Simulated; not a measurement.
Geometry relaxation, with input and output: ThSb$_{2}$ (part 1 of 2)

The run: geometry relaxation of ThSb$_{2}$ (P4/nmm, 6 atoms in the cell). Method and program: DFT PBE, scalar-relativistic, plane waves, PAW, no spin polarisation.

Figures and captions count atoms from 1; the log counts them from 0 in places.

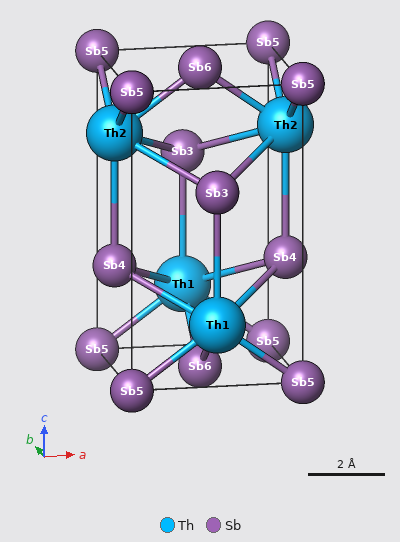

Fig. 1: The starting structure (ball-and-stick view of the cell of the calculation, seen slightly off an axis; atoms are numbered from 1 in the order of the input).

**Input file**
```yaml
crystal:
  lattice:
    - [4.619499482, 0.0, 0.0]
    - [0.0, 4.619499482, 0.0]
    - [0.0, 0.0, 8.1442562643]
  atoms:
    - { symbol: Th, position: [0.5, 0.0, 0.2058] }
    - { symbol: Th, position: [0.0, 0.5, 0.7942] }
    - { symbol: Sb, position: [0.5, 0.0, 0.6497] }
    - { symbol: Sb, position: [0.0, 0.5, 0.3503] }
    - { symbol: Sb, position: [0.0, 0.0, 0.0] }
    - { symbol: Sb, position: [0.5, 0.5, 0.0] }
basis:
  ecutwfc: 420
  ecutrho_ratio: 4
kpoints:
  mp_grid: { grid: [6, 6, 4] }
hamiltonian:
  xc: pbe
scf:
  occupations: { method: gaussian, width: 0.05 }
output:
  forces: true
  stress: true
  eigenvalues: true
relax:
  f_tol: 0.015
  max_steps: 40
  cell: { stress_tol: 0.15, fix: [volume] }
```

Run on 8 threads of Arm Neoverse V2, 24 GiB of memory available, shared host.

Run as:
```bash
dft run input.yaml --threads 8 --pin off --max-ram 12288MiB --backend cpu --events-out ev --progress --plain --runs-dir out
```

**What the program printed**
```
Engine: dft, aarch64-unknown-linux-gnu
Pseudopotentials: kind: paw
Pseudopotential: Th, paw, valence charge 12, recommended cutoff 420 eV (normal), Th.paw
Pseudopotential: Sb, paw, valence charge 15, recommended cutoff 420 eV (normal), Sb.paw
Functional definition: PBE
  parameter kappa = 0.804
  parameter beta = 0.06672455060314922
  exchange = pbe_x(kappa = kappa, mu = beta*pi^2/3)
  correlation = pbe_c(beta = beta)
Crystal: 6 atoms, lattice volume = 173.797 Å³
Basis set: ecut = 420 eV, 3411 PW (Γ), exchange–correlation on 64×64×120 points (8 copies of the dense FFT grid, shifted against one another)
Bands: 51, of which v1, the nominal top of the filled ones, is band 42 counted from 1 (41 counted from 0)
Symmetry: 16 space group operations
Space group: P4/nmm (ITA 129), of the structure as read, at distance tolerance 5.6e-5 Å
k-points: 30 of 144
Non-local potential: Th, projectors of the file, l = 0: 3, l = 1: 2, l = 2: 2, l = 3: 3
Non-local potential: Sb, projectors of the file, l = 0: 2, l = 1: 2, l = 2: 2, l = 3: 2
PAW form: soft (Blöchl's): semilocal exchange-correlation on the pseudo side does not see the compensation charge
PAW one-centre angular grid: Th, 590 points (default); XC on 64 Gauss nodes
PAW one-centre angular grid: Sb, 590 points (default); XC on 64 Gauss nodes
Initial density: superposition of atomic densities (neutral atoms: chi_scale 0, normalization atom), corrected by the library's trained network
Initial wavefunctions: pseudopotential atomic-orbital guess
Functional: x = pbe(κ = 0.804, μ = 0.2195149727645171), c = pbe(β = 0.06672455060314922)
SCF iter   1: F=—  HF=-52404.974350 eV  |F-HF|=—  |Δ(HF+E_count)|=         —  Δρ=7.33e-3  dr2=3.97e-2  ethr=1.77e-3  ⟨swp⟩=7.0  Hψ=6244  notcnv=0  defer=5
preconditioner: auto → Kerker (q_TF=auto, 2.417 Å⁻¹)  [metal: Δε(μ)=0.035 eV  Ē_g=5.687 eV  σ=0.050 eV  W_gap=0.37  n_scr=38 (ndim 8)  ℏωp=14.9 eV  f_vac=0.000  D(μ)=6.58/eV (n_scr^D=46)]
SCF iter   2: F=—  HF=-52404.990617 eV  |F-HF|=—  |Δ(HF+E_count)|=   1.63e-2  Δρ=4.29e-3  dr2=1.34e-2  ethr=4.73e-5  ⟨swp⟩=2.6  Hψ=2819  notcnv=0  defer=33
SCF iter   3: F=—  HF=-52404.999948 eV  |F-HF|=—  |Δ(HF+E_count)|=   9.33e-3  Δρ=6.33e-4  dr2=6.95e-4  ethr=1.59e-5  ⟨swp⟩=2.1  Hψ=2245  notcnv=0  defer=33
SCF iter   4: F=—  HF=-52404.999874 eV  |F-HF|=—  |Δ(HF+E_count)|=   7.46e-5  Δρ=2.57e-4  dr2=1.14e-4  ethr=8.28e-7  ⟨swp⟩=2.5  Hψ=2612  notcnv=0  defer=33
SCF iter   5: F=—  HF=-52404.999897 eV  |F-HF|=—  |Δ(HF+E_count)|=   2.34e-5  Δρ=6.43e-5  dr2=8.38e-6  ethr=1.36e-7  ⟨swp⟩=2.0  Hψ=2652  notcnv=0  defer=33
SCF iter   6: F=—  HF=-52404.999879 eV  |F-HF|=—  |Δ(HF+E_count)|=   1.78e-5  Δρ=2.01e-5  dr2=1.44e-6  ethr=9.97e-9  ⟨swp⟩=2.3  Hψ=2262  notcnv=0  defer=44
SCF iter   7: F=—  HF=-52404.999880 eV  |F-HF|=—  |Δ(HF+E_count)|=   1.51e-7  Δρ=8.34e-6  dr2=1.16e-7  ethr=1.71e-9  ⟨swp⟩=2.6  Hψ=2186  notcnv=0  defer=46
SCF iter   8: F=-52404.999880 eV  HF=-52404.999880 eV  |F-HF|=3.73e-9  |Δ(HF+E_count)|=   1.84e-8  Δρ=2.06e-6  dr2=1.54e-8  ethr=1.19e-10  ⟨swp⟩=13.0  Hψ=6869  notcnv=0
SCF 1 converged in 8 iterations: F = -52404.999880 eV  dr2 = 1.54e-8
  greatest PAW one-centre occupation: 0.996 electrons in one spin orbital (limit 2), on the Sb atom at site 5 (counted from 0), in its partial waves of l = 2
relax step   1: F+E_penalty+E_count = -52404.99987956 eV  Δ(F+E_penalty+E_count) = +0.000e0 eV  max|allowed force component| = 6.638e0 eV/Å  Δτ_max = 0.0000 Å  P = +13.357 GPa  Ω = 173.797 Å³  fix = [volume]  reactions: volume +13.357 GPa  (8 SCF iters, dr2 threshold 1.00e-7 eV, accepted)
Initial density: handed on by an earlier stage of this run
Initial wavefunctions: those handed on with the density
iter 1 solved again at ethr=2.98e-3 eV; its pass at ethr=3.10e-3 eV (dr2=2.50e0 eV) is discarded
SCF iter   1: F=—  HF=-52407.531361 eV  |F-HF|=—  |Δ(HF+E_count)|=         —  Δρ=1.43e-2  dr2=2.51e0  ethr=2.98e-3  ⟨swp⟩=1.1  Hψ=8555  notcnv=0
preconditioner: auto → Resta (q_TF=auto, 2.417 Å⁻¹)  ε∞=7.8  [insulator: Δε(μ)=0.053 eV  Ē_g=5.704 eV  σ=0.050 eV  W_gap=0.52  n_scr=38 (ndim 8)  ℏωp=14.9 eV  f_vac=0.000  D(μ)=4.87/eV (n_scr^D=36)  ε∞_Penn≈7.8]
SCF iter   2: F=—  HF=-52407.230952 eV  |F-HF|=—  |Δ(HF+E_count)|=   3.00e-1  Δρ=4.69e-3  dr2=1.07e-1  ethr=2.98e-3  ⟨swp⟩=4.0  Hψ=2577  notcnv=0  defer=7
preconditioner: auto → Kerker (q_TF=auto, 2.417 Å⁻¹)  [metal: Δε(μ)=0.050 eV  Ē_g=5.665 eV  σ=0.050 eV  W_gap=0.46  n_scr=38 (ndim 8)  ℏωp=14.9 eV  f_vac=0.000  D(μ)=7.00/eV (n_scr^D=54)]
SCF iter   3: F=—  HF=-52407.221984 eV  |F-HF|=—  |Δ(HF+E_count)|=   8.97e-3  Δρ=1.75e-3  dr2=4.34e-3  ethr=1.27e-4  ⟨swp⟩=3.3  Hψ=2305  notcnv=0  defer=83
SCF iter   4: F=—  HF=-52407.222046 eV  |F-HF|=—  |Δ(HF+E_count)|=   6.27e-5  Δρ=3.17e-4  dr2=2.70e-4  ethr=5.17e-6  ⟨swp⟩=2.1  Hψ=2069  notcnv=0  defer=83
SCF iter   5: F=—  HF=-52407.222041 eV  |F-HF|=—  |Δ(HF+E_count)|=   5.62e-6  Δρ=7.64e-5  dr2=2.65e-5  ethr=3.21e-7  ⟨swp⟩=2.0  Hψ=1927  notcnv=0  defer=88
SCF iter   6: F=—  HF=-52407.222039 eV  |F-HF|=—  |Δ(HF+E_count)|=   2.11e-6  Δρ=2.32e-5  dr2=2.31e-6  ethr=3.15e-8  ⟨swp⟩=2.0  Hψ=1738  notcnv=0  defer=88
SCF iter   7: F=-52407.222038 eV  HF=-52407.222038 eV  |F-HF|=6.42e-8  |Δ(HF+E_count)|=   2.06e-7  Δρ=8.55e-6  dr2=2.15e-7  ethr=7.14e-10  ⟨swp⟩=14.2  Hψ=8397  notcnv=0
SCF 2 converged in 7 iterations: F = -52407.222038 eV  dr2 = 2.15e-7
relax step   2: F+E_penalty+E_count = -52407.22203834 eV  Δ(F+E_penalty+E_count) = -2.222e0 eV  max|allowed force component| = 4.656e0 eV/Å  Δτ_max = 0.1952 Å  P = +7.816 GPa  Ω = 173.797 Å³  energy of the carried Pulay correction = +1.252e-17 eV  fix = [volume]  reactions: volume +7.816 GPa  (7 SCF iters, dr2 threshold 6.00e-7 eV, accepted)
Basis set: ecut = 420 eV, 3395 PW (Γ), exchange–correlation on 64×64×120 points (8 copies of the dense FFT grid, shifted against one another)
iter 1 solved again at ethr=2.78e-3 eV; its pass at ethr=3.10e-3 eV (dr2=2.34e0 eV) is discarded
SCF iter   1: F=—  HF=-52409.214235 eV  |F-HF|=—  |Δ(HF+E_count)|=         —  Δρ=1.36e-2  dr2=2.35e0  ethr=2.78e-3  ⟨swp⟩=1.1  Hψ=8968  notcnv=0
preconditioner: auto → Kerker (q_TF=auto, 2.417 Å⁻¹)  [metal: Δε(μ)=0.044 eV  Ē_g=9.754 eV  σ=0.050 eV  W_gap=0.45  n_scr=38 (ndim 8)  ℏωp=17.8 eV  f_vac=0.000  D(μ)=4.10/eV (n_scr^D=28)]
SCF iter   2: F=—  HF=-52409.031380 eV  |F-HF|=—  |Δ(HF+E_count)|=   1.83e-1  Δρ=8.29e-3  dr2=1.10e0  ethr=2.78e-3  ⟨swp⟩=2.2  Hψ=1688  notcnv=0  defer=1
SCF iter   3: F=—  HF=-52408.886040 eV  |F-HF|=—  |Δ(HF+E_count)|=   1.45e-1  Δρ=2.09e-3  dr2=1.10e-2  ethr=1.31e-3  ⟨swp⟩=3.2  Hψ=2440  notcnv=0  defer=85
SCF iter   4: F=—  HF=-52408.886906 eV  |F-HF|=—  |Δ(HF+E_count)|=   8.66e-4  Δρ=6.68e-4  dr2=4.18e-3  ethr=1.30e-5  ⟨swp⟩=2.0  Hψ=1963  notcnv=0  defer=96
SCF iter   5: F=—  HF=-52408.886297 eV  |F-HF|=—  |Δ(HF+E_count)|=   6.09e-4  Δρ=2.17e-4  dr2=3.35e-4  ethr=4.98e-6  ⟨swp⟩=2.3  Hψ=1795  notcnv=0  defer=96
SCF iter   6: F=—  HF=-52408.886280 eV  |F-HF|=—  |Δ(HF+E_count)|=   1.70e-5  Δρ=9.02e-5  dr2=1.90e-5  ethr=3.99e-7  ⟨swp⟩=2.0  Hψ=1856  notcnv=0  defer=96
SCF iter   7: F=—  HF=-52408.886290 eV  |F-HF|=—  |Δ(HF+E_count)|=   9.24e-6  Δρ=2.42e-5  dr2=1.52e-6  ethr=2.26e-8  ⟨swp⟩=2.0  Hψ=1891  notcnv=0  defer=96
SCF iter   8: F=-52408.886290 eV  HF=-52408.886290 eV  |F-HF|=8.95e-9  |Δ(HF+E_count)|=   8.62e-7  Δρ=7.21e-6  dr2=1.21e-7  ethr=7.14e-10  ⟨swp⟩=14.4  Hψ=8470  notcnv=0
the search or the solves at the SCF's close seem to have found levels that the self-consistency loop had missed (the run counts 2). By its estimate they hold under 1e-12 electrons; where the run keeps them, the occupations were computed again with them
SCF 3 converged in 8 iterations: F = -52408.886290 eV  dr2 = 1.21e-7
relax step   3: F+E_penalty+E_count = -52408.88629040 eV  Δ(F+E_penalty+E_count) = -1.664e0 eV  max|allowed force component| = 2.658e0 eV/Å  Δτ_max = 0.1949 Å  P = +3.776 GPa  Ω = 173.797 Å³  energy of the carried Pulay correction = +2.504e-17 eV  fix = [volume]  reactions: volume +3.776 GPa  (8 SCF iters, dr2 threshold 6.00e-7 eV, accepted)
Basis set: ecut = 420 eV, 3421 PW (Γ), exchange–correlation on 64×64×120 points (8 copies of the dense FFT grid, shifted against one another)
iter 1 solved again at ethr=2.51e-3 eV; its pass at ethr=3.10e-3 eV (dr2=2.11e0 eV) is discarded
SCF iter   1: F=—  HF=-52410.060041 eV  |F-HF|=—  |Δ(HF+E_count)|=         —  Δρ=1.28e-2  dr2=2.11e0  ethr=2.51e-3  ⟨swp⟩=1.1  Hψ=9238  notcnv=0
preconditioner: auto → Kerker (q_TF=auto, 2.417 Å⁻¹)  [metal: Δε(μ)=0.040 eV  Ē_g=5.657 eV  σ=0.050 eV  W_gap=0.41  n_scr=38 (ndim 8)  ℏωp=14.9 eV  f_vac=0.000  D(μ)=3.80/eV (n_scr^D=20)]
SCF iter   2: F=—  HF=-52409.908201 eV  |F-HF|=—  |Δ(HF+E_count)|=   1.52e-1  Δρ=7.97e-3  dr2=1.05e0  ethr=2.51e-3  ⟨swp⟩=1.1  Hψ=1534  notcnv=0
SCF iter   3: F=—  HF=-52409.777240 eV  |F-HF|=—  |Δ(HF+E_count)|=   1.31e-1  Δρ=2.48e-3  dr2=1.26e-2  ethr=1.25e-3  ⟨swp⟩=3.4  Hψ=2373  notcnv=0  defer=84
SCF iter   4: F=—  HF=-52409.777601 eV  |F-HF|=—  |Δ(HF+E_count)|=   3.61e-4  Δρ=6.61e-4  dr2=5.43e-3  ethr=1.50e-5  ⟨swp⟩=2.0  Hψ=2023  notcnv=0  defer=85
SCF iter   5: F=—  HF=-52409.776897 eV  |F-HF|=—  |Δ(HF+E_count)|=   7.04e-4  Δρ=2.57e-4  dr2=1.22e-3  ethr=6.47e-6  ⟨swp⟩=1.9  Hψ=1528  notcnv=0  defer=85
SCF iter   6: F=—  HF=-52409.776765 eV  |F-HF|=—  |Δ(HF+E_count)|=   1.31e-4  Δρ=8.39e-5  dr2=3.23e-5  ethr=1.46e-6  ⟨swp⟩=2.0  Hψ=1694  notcnv=0  defer=85
SCF iter   7: F=—  HF=-52409.776766 eV  |F-HF|=—  |Δ(HF+E_count)|=   1.13e-6  Δρ=2.29e-5  dr2=1.40e-6  ethr=3.85e-8  ⟨swp⟩=2.4  Hψ=2206  notcnv=0  defer=85
SCF iter   8: F=-52409.776767 eV  HF=-52409.776767 eV  |F-HF|=2.24e-8  |Δ(HF+E_count)|=   3.94e-7  Δρ=6.87e-6  dr2=8.69e-8  ethr=7.14e-10  ⟨swp⟩=14.9  Hψ=8350  notcnv=0
SCF 4 converged in 8 iterations: F = -52409.776767 eV  dr2 = 8.69e-8
relax step   4: F+E_penalty+E_count = -52409.77676671 eV  Δ(F+E_penalty+E_count) = -8.905e-1 eV  max|allowed force component| = 2.539e-1 eV/Å  Δτ_max = 0.1946 Å  P = +1.909 GPa  Ω = 173.797 Å³  energy of the carried Pulay correction = -6.260e-18 eV  fix = [volume]  reactions: volume +1.909 GPa  (8 SCF iters, dr2 threshold 6.00e-7 eV, accepted)
Basis set: ecut = 420 eV, 3413 PW (Γ), exchange–correlation on 64×64×120 points (8 copies of the dense FFT grid, shifted against one another)
iter 1 solved again at ethr=1.28e-4 eV; its pass at ethr=3.10e-3 eV (dr2=1.07e-1 eV) is discarded
SCF iter   1: F=—  HF=-52409.856093 eV  |F-HF|=—  |Δ(HF+E_count)|=         —  Δρ=2.84e-3  dr2=1.08e-1  ethr=1.28e-4  ⟨swp⟩=1.8  Hψ=8275  notcnv=0
preconditioner: auto → Kerker (q_TF=auto, 2.417 Å⁻¹)  [metal: Δε(μ)=0.015 eV  Ē_g=5.691 eV  σ=0.050 eV  W_gap=0.16  n_scr=38 (ndim 8)  ℏωp=14.9 eV  f_vac=0.000  D(μ)=5.17/eV (n_scr^D=38)]
SCF iter   2: F=—  HF=-52409.847719 eV  |F-HF|=—  |Δ(HF+E_count)|=   8.37e-3  Δρ=1.82e-3  dr2=5.09e-2  ethr=1.28e-4  ⟨swp⟩=1.1  Hψ=1533  notcnv=0
SCF iter   3: F=—  HF=-52409.840898 eV  |F-HF|=—  |Δ(HF+E_count)|=   6.82e-3  Δρ=5.00e-4  dr2=4.76e-4  ethr=6.05e-5  ⟨swp⟩=2.5  Hψ=1971  notcnv=0
SCF iter   4: F=—  HF=-52409.840927 eV  |F-HF|=—  |Δ(HF+E_count)|=   2.99e-5  Δρ=1.37e-4  dr2=2.03e-4  ethr=5.67e-7  ⟨swp⟩=2.0  Hψ=1994  notcnv=0
SCF iter   5: F=—  HF=-52409.840903 eV  |F-HF|=—  |Δ(HF+E_count)|=   2.44e-5  Δρ=4.68e-5  dr2=2.92e-5  ethr=2.42e-7  ⟨swp⟩=2.1  Hψ=1747  notcnv=0
SCF iter   6: F=—  HF=-52409.840901 eV  |F-HF|=—  |Δ(HF+E_count)|=   1.98e-6  Δρ=1.68e-5  dr2=1.01e-6  ethr=3.48e-8  ⟨swp⟩=2.0  Hψ=1793  notcnv=0
SCF iter   7: F=-52409.840901 eV  HF=-52409.840901 eV  |F-HF|=2.12e-8  |Δ(HF+E_count)|=   4.73e-8  Δρ=4.47e-6  dr2=7.70e-8  ethr=7.14e-10  ⟨swp⟩=10.0  Hψ=7506  notcnv=0
SCF 5 converged in 7 iterations: F = -52409.840901 eV  dr2 = 7.70e-8
relax step   5: F+E_penalty+E_count = -52409.84090113 eV  Δ(F+E_penalty+E_count) = -6.413e-2 eV  max|allowed force component| = 7.717e-2 eV/Å  Δτ_max = 0.0289 Å  P = +1.928 GPa  Ω = 173.797 Å³  energy of the carried Pulay correction = +1.252e-17 eV  fix = [volume]  reactions: volume +1.928 GPa  (7 SCF iters, dr2 threshold 6.00e-7 eV, accepted)
Basis set: ecut = 420 eV, 3429 PW (Γ), exchange–correlation on 64×64×120 points (8 copies of the dense FFT grid, shifted against one another)
iter 1 solved again at ethr=6.54e-6 eV; its pass at ethr=3.10e-3 eV (dr2=5.49e-3 eV) is discarded
SCF iter   1: F=—  HF=-52409.857986 eV  |F-HF|=—  |Δ(HF+E_count)|=         —  Δρ=1.49e-3  dr2=5.57e-3  ethr=6.54e-6  ⟨swp⟩=2.4  Hψ=8653  notcnv=0
preconditioner: auto → Kerker (q_TF=auto, 2.417 Å⁻¹)  [metal: Δε(μ)=0.035 eV  Ē_g=9.783 eV  σ=0.050 eV  W_gap=0.38  n_scr=38 (ndim 8)  ℏωp=17.8 eV  f_vac=0.000  D(μ)=5.25/eV (n_scr^D=38)]
SCF iter   2: F=—  HF=-52409.857181 eV  |F-HF|=—  |Δ(HF+E_count)|=   8.05e-4  Δρ=9.03e-4  dr2=1.90e-3  ethr=6.54e-6  ⟨swp⟩=1.1  Hψ=1533  notcnv=0
SCF iter   3: F=—  HF=-52409.856810 eV  |F-HF|=—  |Δ(HF+E_count)|=   3.71e-4  Δρ=1.05e-4  dr2=3.04e-5  ethr=2.27e-6  ⟨swp⟩=2.0  Hψ=2428  notcnv=0
SCF iter   4: F=—  HF=-52409.856818 eV  |F-HF|=—  |Δ(HF+E_count)|=   7.57e-6  Δρ=4.21e-5  dr2=4.81e-6  ethr=3.62e-8  ⟨swp⟩=2.0  Hψ=2433  notcnv=0
SCF iter   5: F=-52409.856818 eV  HF=-52409.856818 eV  |F-HF|=3.14e-8  |Δ(HF+E_count)|=   3.58e-7  Δρ=8.19e-6  dr2=1.85e-7  ethr=7.14e-10  ⟨swp⟩=8.2  Hψ=8005  notcnv=0
SCF 6 converged in 5 iterations: F = -52409.856818 eV  dr2 = 1.85e-7
relax step   6: F+E_penalty+E_count = -52409.85681825 eV  Δ(F+E_penalty+E_count) = -1.592e-2 eV  max|allowed force component| = 2.686e-2 eV/Å  Δτ_max = 0.0394 Å  P = +2.061 GPa  Ω = 173.797 Å³  fix = [volume]  reactions: volume +2.061 GPa  (5 SCF iters, dr2 threshold 6.00e-7 eV, accepted)
Basis set: ecut = 420 eV, 3439 PW (Γ), exchange–correlation on 64×64×120 points (8 copies of the dense FFT grid, shifted against one another)
iter 1 solved again at ethr=1.20e-5 eV; its pass at ethr=3.10e-3 eV (dr2=1.00e-2 eV) is discarded
SCF iter   1: F=—  HF=-52409.869558 eV  |F-HF|=—  |Δ(HF+E_count)|=         —  Δρ=1.98e-3  dr2=1.09e-2  ethr=1.20e-5  ⟨swp⟩=2.6  Hψ=8763  notcnv=0
preconditioner: auto → Kerker (q_TF=auto, 2.417 Å⁻¹)  [metal: Δε(μ)=0.050 eV  Ē_g=9.781 eV  σ=0.050 eV  W_gap=0.49  n_scr=38 (ndim 8)  ℏωp=17.8 eV  f_vac=0.000  D(μ)=4.14/eV (n_scr^D=28)]
SCF iter   2: F=—  HF=-52409.867883 eV  |F-HF|=—  |Δ(HF+E_count)|=   1.67e-3  Δρ=1.22e-3  dr2=4.04e-3  ethr=1.20e-5  ⟨swp⟩=1.1  Hψ=1532  notcnv=0
SCF iter   3: F=—  HF=-52409.867063 eV  |F-HF|=—  |Δ(HF+E_count)|=   8.20e-4  Δρ=1.62e-4  dr2=7.28e-5  ethr=4.81e-6  ⟨swp⟩=2.0  Hψ=2431  notcnv=0
SCF iter   4: F=—  HF=-52409.867074 eV  |F-HF|=—  |Δ(HF+E_count)|=   1.17e-5  Δρ=5.98e-5  dr2=1.06e-5  ethr=8.66e-8  ⟨swp⟩=2.0  Hψ=1689  notcnv=0
SCF iter   5: F=-52409.867075 eV  HF=-52409.867075 eV  |F-HF|=3.05e-8  |Δ(HF+E_count)|=   6.22e-7  Δρ=1.23e-5  dr2=3.32e-7  ethr=7.14e-10  ⟨swp⟩=9.6  Hψ=8870  notcnv=0
SCF 7 converged in 5 iterations: F = -52409.867075 eV  dr2 = 3.32e-7
relax step   7: F+E_penalty+E_count = -52409.86707492 eV  Δ(F+E_penalty+E_count) = -1.026e-2 eV  max|allowed force component| = 1.513e-2 eV/Å  Δτ_max = 0.0449 Å  P = +2.215 GPa  Ω = 173.797 Å³  energy of the carried Pulay correction = +1.252e-17 eV  fix = [volume]  reactions: volume +2.215 GPa  (5 SCF iters, dr2 threshold 6.00e-7 eV, accepted)
iter 1 solved again at ethr=3.17e-7 eV; its pass at ethr=3.10e-3 eV (dr2=2.66e-4 eV) is discarded
SCF iter   1: F=—  HF=-52409.867133 eV  |F-HF|=—  |Δ(HF+E_count)|=         —  Δρ=1.26e-4  dr2=2.69e-4  ethr=3.17e-7  ⟨swp⟩=1.6  Hψ=6294  notcnv=0
preconditioner: auto → Kerker (q_TF=auto, 2.417 Å⁻¹)  [metal: Δε(μ)=0.006 eV  Ē_g=9.778 eV  σ=0.050 eV  W_gap=0.07  n_scr=38 (ndim 8)  ℏωp=17.8 eV  f_vac=0.000  D(μ)=4.16/eV (n_scr^D=28)]
SCF iter   2: F=—  HF=-52409.867120 eV  |F-HF|=—  |Δ(HF+E_count)|=   1.30e-5  Δρ=7.05e-5  dr2=1.01e-4  ethr=3.17e-7  ⟨swp⟩=1.0  Hψ=1530  notcnv=0
SCF iter   3: F=—  HF=-52409.867107 eV  |F-HF|=—  |Δ(HF+E_count)|=   1.25e-5  Δρ=1.57e-5  dr2=1.16e-6  ethr=1.20e-7  ⟨swp⟩=2.0  Hψ=1654  notcnv=0
SCF iter   4: F=—  HF=-52409.867109 eV  |F-HF|=—  |Δ(HF+E_count)|=   1.56e-6  Δρ=6.56e-6  dr2=2.01e-7  ethr=1.38e-9  ⟨swp⟩=2.0  Hψ=1853  notcnv=0
SCF iter   5: F=—  HF=-52409.867109 eV  |F-HF|=—  |Δ(HF+E_count)|=   3.36e-8  Δρ=1.97e-6  dr2=5.29e-8  ethr=2.39e-10  ⟨swp⟩=2.0  Hψ=1989  notcnv=0
SCF iter   6: F=-52409.867109 eV  HF=-52409.867109 eV  |F-HF|=5.82e-11  |Δ(HF+E_count)|=   3.81e-9  Δρ=7.46e-7  dr2=1.63e-9  ethr=1.70e-11  ⟨swp⟩=6.2  Hψ=5674  notcnv=0
SCF 8 converged in 6 iterations: F = -52409.867109 eV  dr2 = 1.63e-9
```

The PBE fixed-volume relaxation behind this (6 atoms in its input) took 23 s on 8 threads of Arm Neoverse V2. The machine was shared, so the time is rough. The program was a development build.
